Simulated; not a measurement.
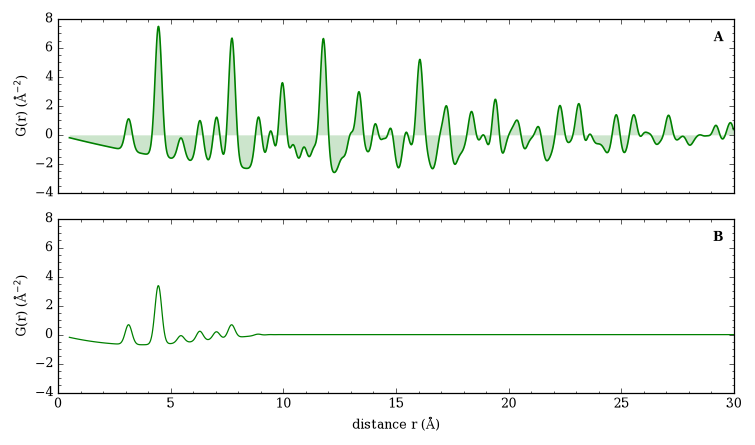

Computed X-ray G(r), with each pair weighted by the product of the atomic numbers (X-ray weights at Q = 0) and a uniform peak width σ = 0.15 Å, for spherical particles of AcP with the bulk structure: the bulk G(r) is multiplied by the envelope of a sphere of diameter D, 1 − 3r/2D + r³/2D³, with no surface relaxation. The number density is 0.032 atoms per Å³. Structure used: the end point of a relaxation at fixed volume with DFT r2SCAN, scalar-relativistic, plane waves, PAW; the starting structure was generated, so it need not be a known form of this composition.

> The diameters are 10 and 40 Å. Which curve belongs to which?

curve A: 40 Å; curve B: 10 Å. The smaller the particle, the sooner the oscillations die out.

Timing: the r2SCAN fixed-volume relaxation behind this (2 atoms in its input) took 82 s of wall time on 2 threads (processor not recorded). The program was a development build.
